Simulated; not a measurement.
# Mo3Pt: a trial structure relaxed, part 2 of 3

Aim: relax Mo3Pt from this start, BiF3 (D0_3) type (Fm-3m, No. 225), and see where it ends.

DFT r2SCAN, scalar-relativistic, plane waves, PAW. The steps go on from the part before.

## Step 3: Coarse relaxation

input.yaml

```yaml
crystal:
  lattice:
    - [0.0, 3.2260199335, 3.2260199335]
    - [3.2260199335, 0.0, 3.2260199335]
    - [3.2260199335, 3.2260199335, 0.0]
  atoms:
    - { symbol: Mo, position: [0.5, 0.5, 0.5] }
    - { symbol: Mo, position: [0.25, 0.25, 0.25] }
    - { symbol: Mo, position: [0.75, 0.75, 0.75] }
    - { symbol: Pt, position: [0.0, 0.0, 0.0] }
basis:
  ecutwfc: 500
kpoints:
  mp_grid: { grid: [6, 6, 6] }
hamiltonian:
  xc: r2scan
scf:
  occupations: { method: gaussian, width: 0.1 }
  lower_state_search: "off"
output:
  forces: true
  stress: true
  eigenvalues: true
relax:
  adjacent_minimum: "off"
  f_tol: 0.04
  max_steps: 70
  cell: { stress_tol: 0.4 }
```

Command:

```console
> dft run input.yaml --threads 1 --pin off --max-ram 2560MiB --backend cpu --events-out ev --progress --plain --runs-dir out
```

Output:

```text
Warning: RAYON_NUM_THREADS=1 ignored (pool sized by the plan → 1); use --threads N
Engine: dft, aarch64-unknown-linux-gnu
Pseudopotentials: kind: paw
Pseudopotential: Mo, paw, valence charge 14, recommended cutoff 500 eV (meta_gga), Mo.paw
Pseudopotential: Pt, paw, valence charge 18, recommended cutoff 500 eV (meta_gga), Pt.paw
Functional definition: r2SCAN
  parameter k0 = 0.174
  parameter k1 = 0.065
  parameter a1 = 4.9479
  exchange = r2scan_x(k0 = k0, k1 = k1, a1 = a1)
  correlation = r2scan_c
Crystal: 4 atoms, lattice volume = 67.148 Å³
Basis set: ecut = 500 eV, 1687 PW (Γ), exchange–correlation on 144×144×144 points (64 copies of the dense FFT grid, shifted against one another)
Bands: 36, of which v1, the nominal top of the filled ones, is band 30 counted from 1 (29 counted from 0)
Symmetry: 48 space group operations
Space group: Fm-3m (ITA 225), of the structure as read, at distance tolerance 4.1e-5 Å
k-points: 16 of 216
Non-local potential: Mo, projectors of the file, l = 0: 3, l = 1: 2, l = 2: 2, l = 3: 1
Non-local potential: Pt, projectors of the file, l = 0: 3, l = 1: 2, l = 2: 2, l = 3: 1
PAW form: soft (Blöchl's): semilocal exchange-correlation on the pseudo side does not see the compensation charge
PAW frozen core: Mo, regenerated for the run's functional (the file was generated under x = pbe(κ = 0.804, μ = 0.2195149727645171), c = pbe(β = 0.06672455060314922))
PAW frozen core: Pt, regenerated for the run's functional (the file was generated under x = pbe(κ = 0.804, μ = 0.2195149727645171), c = pbe(β = 0.06672455060314922))
PAW one-centre angular grid: Mo, 590 points (default); XC on 160 Gauss nodes
PAW one-centre angular grid: Pt, 590 points (default); XC on 160 Gauss nodes
Initial density: superposition of atomic densities (neutral atoms: chi_scale 0, normalization atom), corrected by the library's trained network
Initial wavefunctions: pseudopotential atomic-orbital guess
Functional: x = r2scan, c = r2scan; τ floored in thin density (d = 2e-4 eV/Å³)
SCF iter   1: F=-27438.043522 eV  HF=-27438.614375 eV  |F-HF|=5.71e-1  |Δ(HF+E_count)|=         —  Δρ=2.31e-2  dr2=6.50e-1  dr2_τ=1.23e-1  ethr=1.77e-3  ⟨swp⟩=5.1  Hψ=2005  notcnv=0
preconditioner: auto → Kerker (q_TF=auto, 2.678 Å⁻¹)  [metal: Δε(μ)=0.110 eV  Ē_g=4.646 eV  σ=0.100 eV  W_gap=0.48  n_scr=14 (ndim 8)  ℏωp=24.0 eV  f_vac=0.000  D(μ)=5.59/eV (n_scr^D=58)]
SCF iter   2: F=-27438.502685 eV  HF=-27438.542821 eV  |F-HF|=4.01e-2  |Δ(HF+E_count)|=   7.16e-2  Δρ=8.70e-3  dr2=5.89e-2  dr2_τ=4.92e-2  ethr=1.08e-3  ⟨swp⟩=2.1  Hψ=889  notcnv=0  defer=13
preconditioner: auto → none  [insulator: Δε(μ)=0.137 eV  Ē_g=4.510 eV  σ=0.100 eV  W_gap=0.59  n_scr=14 (ndim 8)  ℏωp=24.0 eV  f_vac=0.000  D(μ)=6.72/eV (n_scr^D=88)  ε∞_Penn≈29.3]
SCF iter   3: F=-27438.480138 eV  HF=-27438.548818 eV  |F-HF|=6.87e-2  |Δ(HF+E_count)|=   6.00e-3  Δρ=7.33e-3  dr2=7.77e-2  dr2_τ=6.90e-3  ethr=9.81e-5  ⟨swp⟩=2.0  Hψ=924  notcnv=0  defer=13
SCF iter   4: F=-27438.512399 eV  HF=-27438.544773 eV  |F-HF|=3.24e-2  |Δ(HF+E_count)|=   4.04e-3  Δρ=5.28e-3  dr2=3.62e-2  dr2_τ=3.38e-3  ethr=9.81e-5  ⟨swp⟩=2.0  Hψ=923  notcnv=0  defer=13
SCF iter   5: F=-27438.536977 eV  HF=-27438.541801 eV  |F-HF|=4.82e-3  |Δ(HF+E_count)|=   2.97e-3  Δρ=2.38e-3  dr2=5.83e-3  dr2_τ=1.04e-4  ethr=6.04e-5  ⟨swp⟩=1.6  Hψ=697  notcnv=0  defer=13
SCF iter   6: F=-27438.541192 eV  HF=-27438.541502 eV  |F-HF|=3.09e-4  |Δ(HF+E_count)|=   3.00e-4  Δρ=5.91e-4  dr2=3.76e-4  dr2_τ=5.83e-6  ethr=9.72e-6  ⟨swp⟩=2.0  Hψ=708  notcnv=0  defer=13
SCF iter   7: F=-27438.541478 eV  HF=-27438.541483 eV  |F-HF|=4.43e-6  |Δ(HF+E_count)|=   1.87e-5  Δρ=8.39e-5  dr2=6.48e-6  dr2_τ=1.29e-7  ethr=6.27e-7  ⟨swp⟩=1.9  Hψ=723  notcnv=0  defer=13
SCF iter   8: F=-27438.541495 eV  HF=-27438.541495 eV  |F-HF|=3.71e-8  |Δ(HF+E_count)|=   1.19e-5  Δρ=9.10e-6  dr2=6.23e-8  dr2_τ=5.81e-9  ethr=1.67e-10  ⟨swp⟩=6.4  Hψ=2538  notcnv=0
SCF iter   9: F=-27438.541495 eV  HF=-27438.541495 eV  |F-HF|=1.52e-9  |Δ(HF+E_count)|=   6.76e-9  Δρ=1.75e-6  dr2=2.21e-9  dr2_τ=2.46e-10  ethr=1.04e-10  ⟨swp⟩=2.0  Hψ=1798  notcnv=0
SCF 1 converged in 9 iterations: F = -27438.541495 eV  dr2 = 2.21e-9
relax step   1: F+E_penalty+E_count = -27438.54149483 eV  Δ(F+E_penalty+E_count) = +0.000e0 eV  max|allowed force component| = 1.388e-17 eV/Å  Δτ_max = 0.0000 Å  P = -15.645 GPa  Ω = 67.148 Å³  (9 SCF iters, dr2 threshold 1.00e-7 eV, accepted)
Crystal: 4 atoms, lattice volume = 57.798 Å³
Basis set: ecut = 500 eV, 1459 PW (Γ), exchange–correlation on 144×144×144 points (64 copies of the dense FFT grid, shifted against one another)
Initial density: handed on by an earlier stage of this run
Initial wavefunctions: those handed on with the density
iter 1 solved again at ethr=1.00e-3 eV; its pass at ethr=3.10e-3 eV (dr2=6.01e-1 eV) is discarded
SCF iter   1: F=-27437.905110 eV  HF=-27437.130629 eV  |F-HF|=7.74e-1  |Δ(HF+E_count)|=         —  Δρ=2.42e-2  dr2=6.01e-1  dr2_τ=1.89e0  ethr=1.00e-3  ⟨swp⟩=1.0  Hψ=3321  notcnv=0
preconditioner: auto → Kerker (q_TF=auto, 2.745 Å⁻¹)  [metal: Δε(μ)=0.032 eV  Ē_g=5.297 eV  σ=0.100 eV  W_gap=0.18  n_scr=14 (ndim 8)  ℏωp=25.8 eV  f_vac=0.000  D(μ)=7.99/eV (n_scr^D=112)]
SCF iter   2: F=-27438.394166 eV  HF=-27438.396262 eV  |F-HF|=2.10e-3  |Δ(HF+E_count)|=    1.27e0  Δρ=8.34e-3  dr2=2.84e-2  dr2_τ=4.25e-2  ethr=1.00e-3  ⟨swp⟩=2.3  Hψ=1020  notcnv=0
SCF iter   3: F=-27438.407495 eV  HF=-27438.403781 eV  |F-HF|=3.71e-3  |Δ(HF+E_count)|=   7.52e-3  Δρ=4.53e-3  dr2=4.78e-3  dr2_τ=1.05e-3  ethr=4.73e-5  ⟨swp⟩=1.2  Hψ=771  notcnv=0
SCF iter   4: F=-27438.405939 eV  HF=-27438.408161 eV  |F-HF|=2.22e-3  |Δ(HF+E_count)|=   4.38e-3  Δρ=1.83e-3  dr2=3.02e-3  dr2_τ=7.19e-4  ethr=7.97e-6  ⟨swp⟩=2.1  Hψ=1025  notcnv=0
SCF iter   5: F=-27438.407977 eV  HF=-27438.408039 eV  |F-HF|=6.20e-5  |Δ(HF+E_count)|=   1.22e-4  Δρ=4.61e-4  dr2=1.45e-4  dr2_τ=2.25e-5  ethr=5.03e-6  ⟨swp⟩=2.1  Hψ=750  notcnv=0
SCF iter   6: F=-27438.408049 eV  HF=-27438.408051 eV  |F-HF|=1.38e-6  |Δ(HF+E_count)|=   1.14e-5  Δρ=1.06e-4  dr2=5.78e-6  dr2_τ=9.04e-7  ethr=2.41e-7  ⟨swp⟩=2.0  Hψ=745  notcnv=0
SCF iter   7: F=-27438.408052 eV  HF=-27438.408052 eV  |F-HF|=5.85e-8  |Δ(HF+E_count)|=   1.49e-6  Δρ=1.92e-5  dr2=1.86e-7  dr2_τ=2.78e-8  ethr=6.67e-10  ⟨swp⟩=5.1  Hψ=2578  notcnv=0
SCF 2 converged in 7 iterations: F = -27438.408052 eV  dr2 = 1.86e-7
relax step   2: F+E_penalty+E_count = -27438.40805219 eV  Δ(F+E_penalty+E_count) = +1.334e-1 eV  max|allowed force component| = 5.089e-17 eV/Å  Δτ_max = 0.0000 Å  P = +25.940 GPa  Ω = 57.798 Å³  energy of the carried Pulay correction = +5.233e-3 eV  (7 SCF iters, dr2 threshold 4.00e-7 eV, rejected (line search))
Crystal: 4 atoms, lattice volume = 63.296 Å³
Basis set: ecut = 500 eV, 1639 PW (Γ), exchange–correlation on 144×144×144 points (64 copies of the dense FFT grid, shifted against one another)
iter 1 solved again at ethr=5.28e-4 eV; its pass at ethr=3.10e-3 eV (dr2=3.17e-1 eV) is discarded
SCF iter   1: F=-27438.494285 eV  HF=-27437.853080 eV  |F-HF|=6.41e-1  |Δ(HF+E_count)|=         —  Δρ=1.68e-2  dr2=3.19e-1  dr2_τ=7.60e-1  ethr=5.28e-4  ⟨swp⟩=1.0  Hψ=2735  notcnv=0
preconditioner: auto → none  [insulator: Δε(μ)=0.153 eV  Ē_g=4.837 eV  σ=0.100 eV  W_gap=0.67  n_scr=14 (ndim 8)  ℏωp=24.7 eV  f_vac=0.000  D(μ)=6.12/eV (n_scr^D=64)  ε∞_Penn≈27.1]
SCF iter   2: F=-27436.781713 eV  HF=-27439.043862 eV  |F-HF|=2.26e0  |Δ(HF+E_count)|=    1.19e0  Δρ=4.51e-2  dr2=2.46e0  dr2_τ=2.49e-1  ethr=5.28e-4  ⟨swp⟩=2.6  Hψ=1223  notcnv=0  recentre
SCF iter   3: F=-27438.762645 eV  HF=-27438.768049 eV  |F-HF|=5.40e-3  |Δ(HF+E_count)|=   2.76e-1  Δρ=5.04e-3  dr2=1.25e-2  dr2_τ=1.86e-3  ethr=5.28e-4  ⟨swp⟩=2.1  Hψ=1099  notcnv=0  defer=8
SCF iter   4: F=-27438.769171 eV  HF=-27438.767892 eV  |F-HF|=1.28e-3  |Δ(HF+E_count)|=   1.57e-4  Δρ=3.02e-3  dr2=2.12e-3  dr2_τ=5.55e-4  ethr=2.08e-5  ⟨swp⟩=2.0  Hψ=792  notcnv=0  defer=8
SCF iter   5: F=-27438.753965 eV  HF=-27438.772592 eV  |F-HF|=1.86e-2  |Δ(HF+E_count)|=   4.70e-3  Δρ=3.85e-3  dr2=2.04e-2  dr2_τ=1.68e-3  ethr=3.54e-6  ⟨swp⟩=2.1  Hψ=1113  notcnv=0  defer=8  recentre
SCF iter   6: F=-27438.768998 eV  HF=-27438.770102 eV  |F-HF|=1.10e-3  |Δ(HF+E_count)|=   2.49e-3  Δρ=1.18e-3  dr2=1.32e-3  dr2_τ=9.49e-5  ethr=3.54e-6  ⟨swp⟩=2.0  Hψ=899  notcnv=0  defer=8
SCF iter   7: F=-27438.769701 eV  HF=-27438.769792 eV  |F-HF|=9.02e-5  |Δ(HF+E_count)|=   3.11e-4  Δρ=4.35e-4  dr2=1.22e-4  dr2_τ=8.36e-6  ethr=2.19e-6  ⟨swp⟩=2.0  Hψ=847  notcnv=0  defer=8
SCF iter   8: F=-27438.769741 eV  HF=-27438.769753 eV  |F-HF|=1.25e-5  |Δ(HF+E_count)|=   3.85e-5  Δρ=1.71e-4  dr2=1.73e-5  dr2_τ=1.12e-6  ethr=2.03e-7  ⟨swp⟩=2.0  Hψ=835  notcnv=0  defer=8
SCF iter   9: F=-27438.769756 eV  HF=-27438.769757 eV  |F-HF|=1.68e-6  |Δ(HF+E_count)|=   4.46e-6  Δρ=6.49e-5  dr2=2.40e-6  dr2_τ=1.86e-7  ethr=2.89e-8  ⟨swp⟩=2.1  Hψ=855  notcnv=0  defer=8
SCF iter  10: F=-27438.769764 eV  HF=-27438.769764 eV  |F-HF|=1.38e-7  |Δ(HF+E_count)|=   6.64e-6  Δρ=1.75e-5  dr2=1.91e-7  dr2_τ=1.57e-8  ethr=4.00e-9  ⟨swp⟩=2.7  Hψ=973  notcnv=0  defer=8
SCF iter  11: F=-27438.769764 eV  HF=-27438.769764 eV  |F-HF|=1.46e-10  |Δ(HF+E_count)|=   3.72e-8  Δρ=5.58e-7  dr2=1.81e-10  dr2_τ=6.21e-11  ethr=4.27e-12  ⟨swp⟩=5.7  Hψ=2615  notcnv=0
SCF 3 converged in 11 iterations: F = -27438.769764 eV  dr2 = 1.81e-10
relax step   3: F+E_penalty+E_count = -27438.76976407 eV  Δ(F+E_penalty+E_count) = -2.283e-1 eV  max|allowed force component| = 1.503e-16 eV/Å  Δτ_max = 0.0000 Å  P = -2.438 GPa  Ω = 63.296 Å³  energy of the carried Pulay correction = +2.064e-3 eV  (11 SCF iters, accepted)
Crystal: 4 atoms, lattice volume = 62.633 Å³
iter 1 solved again at ethr=6.51e-6 eV; its pass at ethr=3.10e-3 eV (dr2=3.91e-3 eV) is discarded
SCF iter   1: F=-27438.771330 eV  HF=-27438.763316 eV  |F-HF|=8.01e-3  |Δ(HF+E_count)|=         —  Δρ=1.82e-3  dr2=3.75e-3  dr2_τ=9.64e-3  ethr=6.51e-6  ⟨swp⟩=2.0  Hψ=2679  notcnv=0
preconditioner: auto → none  [insulator: Δε(μ)=0.142 eV  Ē_g=4.896 eV  σ=0.100 eV  W_gap=0.60  n_scr=14 (ndim 8)  ℏωp=24.8 eV  f_vac=0.000  D(μ)=6.65/eV (n_scr^D=88)  ε∞_Penn≈26.7]
SCF iter   2: F=-27438.757805 eV  HF=-27438.777528 eV  |F-HF|=1.97e-2  |Δ(HF+E_count)|=   1.42e-2  Δρ=4.21e-3  dr2=2.14e-2  dr2_τ=2.32e-3  ethr=6.25e-6  ⟨swp⟩=2.1  Hψ=1097  notcnv=0  recentre
SCF iter   3: F=-27438.774577 eV  HF=-27438.774536 eV  |F-HF|=4.16e-5  |Δ(HF+E_count)|=   2.99e-3  Δρ=4.47e-4  dr2=4.12e-5  dr2_τ=1.23e-5  ethr=6.25e-6  ⟨swp⟩=2.0  Hψ=861  notcnv=0
SCF iter   4: F=-27438.774573 eV  HF=-27438.774569 eV  |F-HF|=3.90e-6  |Δ(HF+E_count)|=   3.35e-5  Δρ=2.17e-4  dr2=1.70e-5  dr2_τ=3.78e-6  ethr=6.87e-8  ⟨swp⟩=2.0  Hψ=974  notcnv=0
SCF iter   5: F=-27438.774456 eV  HF=-27438.774599 eV  |F-HF|=1.43e-4  |Δ(HF+E_count)|=   3.02e-5  Δρ=3.45e-4  dr2=1.58e-4  dr2_τ=1.29e-5  ethr=2.84e-8  ⟨swp⟩=2.1  Hψ=1017  notcnv=0  recentre
SCF iter   6: F=-27438.774578 eV  HF=-27438.774581 eV  |F-HF|=3.71e-6  |Δ(HF+E_count)|=   1.79e-5  Δρ=7.59e-5  dr2=4.60e-6  dr2_τ=3.51e-7  ethr=2.84e-8  ⟨swp⟩=2.0  Hψ=848  notcnv=0
SCF iter   7: F=-27438.774581 eV  HF=-27438.774581 eV  |F-HF|=3.67e-9  |Δ(HF+E_count)|=   7.79e-7  Δρ=7.98e-6  dr2=2.09e-8  dr2_τ=1.28e-8  ethr=6.67e-10  ⟨swp⟩=3.0  Hψ=2158  notcnv=0
SCF 4 converged in 7 iterations: F = -27438.774581 eV  dr2 = 2.09e-8
relax step   4: F+E_penalty+E_count = -27438.77458065 eV  Δ(F+E_penalty+E_count) = -4.817e-3 eV  max|allowed force component| = 1.041e-16 eV/Å  Δτ_max = 0.0000 Å  P = +0.315 GPa  Ω = 62.633 Å³  energy of the carried Pulay correction = +2.432e-3 eV  (7 SCF iters, dr2 threshold 4.00e-7 eV, accepted)
Initial wavefunctions: pseudopotential atomic-orbital guess (no wavefunctions were taken with the density)
iter 1 solved again at ethr=5.79e-8 eV; its pass at ethr=3.10e-3 eV (dr2=3.48e-5 eV) is discarded
SCF iter   1: F=-27438.772382 eV  HF=-27438.772378 eV  |F-HF|=4.70e-6  |Δ(HF+E_count)|=         —  Δρ=2.12e-4  dr2=3.11e-6  dr2_τ=3.64e-5  ethr=5.79e-8  ⟨swp⟩=3.9  Hψ=3725  notcnv=0
preconditioner: auto → none  [insulator: Δε(μ)=0.149 eV  Ē_g=4.899 eV  σ=0.100 eV  W_gap=0.62  n_scr=14 (ndim 8)  ℏωp=24.8 eV  f_vac=0.000  D(μ)=6.56/eV (n_scr^D=88)  ε∞_Penn≈26.7]
SCF iter   2: F=-27438.772394 eV  HF=-27438.772393 eV  |F-HF|=8.85e-7  |Δ(HF+E_count)|=   1.54e-5  Δρ=1.04e-4  dr2=7.40e-7  dr2_τ=9.71e-7  ethr=5.19e-9  ⟨swp⟩=2.3  Hψ=1053  notcnv=0
SCF iter   3: F=-27438.772393 eV  HF=-27438.772394 eV  |F-HF|=8.35e-7  |Δ(HF+E_count)|=   1.08e-6  Δρ=2.78e-5  dr2=9.20e-7  dr2_τ=8.51e-8  ethr=1.23e-9  ⟨swp⟩=2.8  Hψ=1006  notcnv=0
SCF iter   4: F=-27438.772394 eV  HF=-27438.772394 eV  |F-HF|=8.66e-9  |Δ(HF+E_count)|=   1.26e-7  Δρ=7.18e-6  dr2=2.10e-8  dr2_τ=5.36e-9  ethr=1.23e-9  ⟨swp⟩=2.0  Hψ=787  notcnv=0
SCF iter   5: F=-27438.772394 eV  HF=-27438.772394 eV  |F-HF|=7.79e-10  |Δ(HF+E_count)|=   3.30e-9  Δρ=3.70e-6  dr2=4.30e-9  dr2_τ=1.39e-9  ethr=3.50e-11  ⟨swp⟩=2.0  Hψ=731  notcnv=0
SCF iter   6: F=-27438.772394 eV  HF=-27438.772394 eV  |F-HF|=3.51e-9  |Δ(HF+E_count)|=   1.50e-9  Δρ=2.84e-6  dr2=5.15e-9  dr2_τ=9.35e-10  ethr=4.27e-12  ⟨swp⟩=4.0  Hψ=1915  notcnv=0
SCF iter   7: F=-27438.772394 eV  HF=-27438.772394 eV  |F-HF|=1.13e-10  |Δ(HF+E_count)|=  2.00e-10  Δρ=5.49e-7  dr2=1.84e-10  dr2_τ=4.18e-11  ethr=4.27e-12  ⟨swp⟩=2.1  Hψ=1910  notcnv=0
SCF 5 converged in 7 iterations: F = -27438.772394 eV  dr2 = 1.84e-10
relax step   5: F+E_penalty+E_count = -27438.77239409 eV  Δ(F+E_penalty+E_count) = +2.187e-3 eV  max|allowed force component| = 1.272e-16 eV/Å  Δτ_max = 0.0000 Å  P = +0.294 GPa  Ω = 62.633 Å³  stress off target by 2.94e-1 GPa  SCF on the basis re-selected at this cell (its energy is not comparable with the rows above)  (7 SCF iters)
basis re-selected at this cell: Δ(F+E_penalty+E_count) = +2.187e-3 eV, ΔP = -0.021 GPa vs the last step (what re-selecting the basis moved, of the pressure what is left beyond the Pulay correction that the steps carried, after the strain that the cell walked since its last selection, with what the two solves' SCF thresholds leave and, on support functions, any second-order correction that the steps lacked; it is no measure of the basis error at this ecutwfc). This SCF's stress stands 2.94e-1 GPa from its target on what of the cell is left free (relax.cell.stress_tol is 4.00e-1 GPa) and its largest allowed force component is 1.27e-16 eV/Å (relax.f_tol is 4.00e-2 eV/Å): within both
SCF converged after 7 iterations
Free energy (F): -27438.772394 eV
Harris-Foulkes:  -27438.772394 eV  (|F-HF|=1.13e-10)
Internal energy: -27438.739575 eV  (E = F + TS)
E sigma→0 (E₀):  -27438.755985 eV
Entropy (-TS):   -0.032819 eV (-8.205 meV/atom)
Fermi energy:    21.408311 eV
--- Per-component energies (eV) ---
  E_band       = -374.720664
  E_kinetic    = 1956.956593
  E_local      = -3953.137700  (includes V_loc(G=0)·N_el)
  E_nonlocal   = 627.677632
  E_hartree    = 1379.542138
  E_xc         = -785.823289
  E_vxc        = -1107.060763  (∫ρ·V_xc dr)
  E_paw        = -19131.125099  (= ΣΔE_a)
  E_vpaw       = -731.064307  (= ΣTr[D̂ρ^β])
  E_aug_tail   = 0.000163  (compensation charges beyond the density's cutoff)
  E_vtau       = 72.822644  (kinetic-family band-sum trace: ∫τ·v_τ [+ j·A + Jᵃ·Aᵃ] dr)
  E_ewald      = -7531.934908
  E_core_change = -0.895105  (= ΣΔE_core)
  E_smearing   = -0.032819  (= −TS)
  E_closure    = 0.000000  (closes the sum)
  Σ components = -27438.772394   (vs F -27438.772394, Δ=0.00e0)
--- Forces (eV/Å), atoms counted from 1 ---
  atom   1  Mo     0.00000000    -0.00000000     0.00000000
  atom   2  Mo     0.00000000     0.00000000     0.00000000
  atom   3  Mo    -0.00000000    -0.00000000    -0.00000000
  atom   4  Pt    -0.00000000     0.00000000     0.00000000
  max |Σ_I F_I| component: 9.25e-18 eV/Å
--- Stress (GPa, compression-positive) ---
        0.294279       0.000000      -0.000000
        0.000000       0.294279       0.000000
       -0.000000       0.000000       0.294279
  P = ⅓ Tr σ = 0.2943 GPa (2.943 kbar)
--- Band table (eV; the first three rows and the last of 16) ---
  k-point 0: bands = ["-79.6574", "-41.7987", "-41.6391", "-41.3842", "-33.2641", "-33.2641", "-33.2641", "-15.2467", "-15.2467", "-15.2467", "-15.1472", "-15.1472", "-15.1472", "-14.5216", "-14.5216", "-14.5216", "12.7646", "15.1279", "15.1279", "16.8890", "16.8890", "16.8890", "18.2827", "18.2827", "18.2827", "19.5548", "19.5548", "19.5548", "20.8396", "20.8396", "23.7058", "23.7058", "23.9982", "23.9982", "24.6070", "24.6070"]
  k-point 1: bands = ["-79.6574", "-41.7818", "-41.6436", "-41.3975", "-33.2642", "-33.2642", "-33.2633", "-15.3270", "-15.3029", "-15.3029", "-15.0971", "-15.0971", "-15.0219", "-14.5686", "-14.5142", "-14.5142", "13.2134", "15.4126", "15.4126", "16.5285", "16.8144", "16.8144", "18.2387", "18.2791", "18.2791", "19.3893", "19.3893", "19.9002", "20.9380", "20.9380", "22.9155", "23.5179", "23.5179", "23.6851", "23.6851", "24.4030"]
  k-point 2: bands = ["-79.6574", "-41.7401", "-41.6571", "-41.4279", "-33.2644", "-33.2644", "-33.2619", "-15.3681", "-15.3681", "-15.3362", "-15.0456", "-15.0456", "-14.9823", "-14.6030", "-14.4983", "-14.4983", "14.3537", "16.1388", "16.1388", "16.3183", "16.7440", "16.7440", "17.6289", "18.1776", "18.1776", "18.8348", "18.8348", "19.7226", "21.3096", "21.3096", "21.6113", "22.7633", "22.7633", "23.4509", "23.4509", "23.9703"]
  k-point 15: bands = ["-79.6573", "-41.6804", "-41.6679", "-41.4792", "-33.2651", "-33.2638", "-33.2610", "-15.5586", "-15.4374", "-15.1787", "-15.1780", "-14.8920", "-14.8768", "-14.6432", "-14.5030", "-14.4646", "15.1273", "15.4801", "15.9458", "16.2602", "16.8063", "17.1763", "17.4929", "18.6513", "18.8817", "18.9858", "20.0118", "20.5794", "20.6224", "20.6355", "21.6774", "22.0258", "23.0982", "23.2027", "23.5675", "23.9805"]
--- Relaxed structure (4 steps of the walk, 3 accepted, 1 SCFs on fresh bases) ---
  F+E_penalty+E_count = -27438.77239409 eV   max|allowed force component| = 1.272e-16 eV/Å   (the final SCF, on the basis selected at the relaxed cell)
  cell:  # Å, volume = 62.6330 Å³
    - [-1.2738430082238982e-35, 3.152035521846667, 3.152035521846667]
    - [3.152035521846667, 3.8215290246716928e-34, 3.152035521846667]
    - [3.152035521846667, 3.152035521846667, 2.4203017156254052e-34]
  atoms:
    - { symbol: Mo, position: [0.5, 0.5, 0.5] }
    - { symbol: Mo, position: [0.25, 0.25, 0.25] }
    - { symbol: Mo, position: [0.75, 0.75, 0.75] }
    - { symbol: Pt, position: [8.575055628791008e-36, -1.2821287141291485e-35, -3.133660555563854e-36] }
```

Run time: 33 s. Hardware: 1 thread of Arm Neoverse V2, shared host; peak memory 0.56 GiB.

Step by step:

| step | E - E(step 1) (eV/cell) | largest force component (eV/Å) | pressure (GPa) | volume (Å³) |
| --- | --- | --- | --- | --- |
| 1 | 0.0000 | 0.0000 | -15.64 | 67.15 |
| 2 | 0.1334 | 0.0000 | 25.94 | 57.80 |
| 3 | -0.2283 | 0.0000 | -2.44 | 63.30 |
| 4 | -0.2331 | 0.0000 | 0.31 | 62.63 |
| 5 | -0.2309 | 0.0000 | 0.29 | 62.63 |

Step 1 is the start. Step 5 repeats the geometry before it on a plane-wave basis chosen anew for that cell, so its energy need not be comparable with the rows above. Step 2 was tried and not accepted.

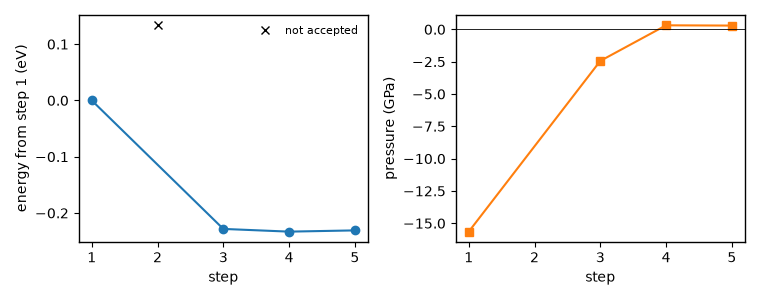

Energy and pressure along the relaxation.

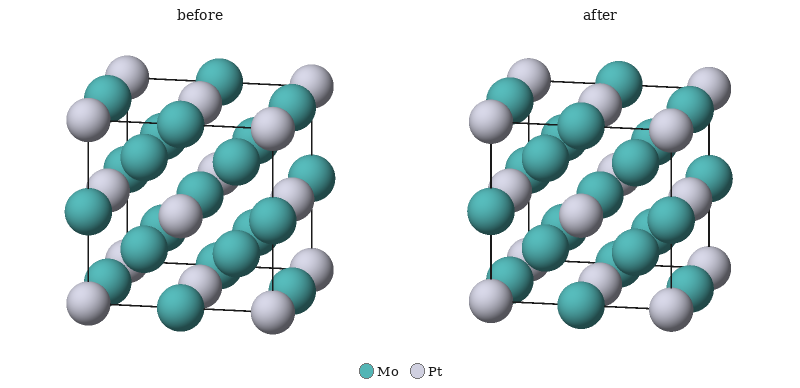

The structure before (left) and after (right) the relaxation, drawn at the same scale.

Lengths and angles in the start's conventional setting:

|  | before | after | change |
| --- | --- | --- | --- |
| a (Å) | 6.452 | 6.304 | -2.3 % |
| b (Å) | 6.452 | 6.304 | -2.3 % |
| c (Å) | 6.452 | 6.304 | -2.3 % |
| volume (Å³/atom) | 16.79 | 15.66 | -6.7 % |
| shortest distance (Å) | 2.794 | 2.730 | -2.3 % |
| space group (0.01 Å) | Fm-3m | Fm-3m | same |

Forces and stress were held to the start's 48 operations: a distortion of lower symmetry was not tested.

[end of part 2 of 3]
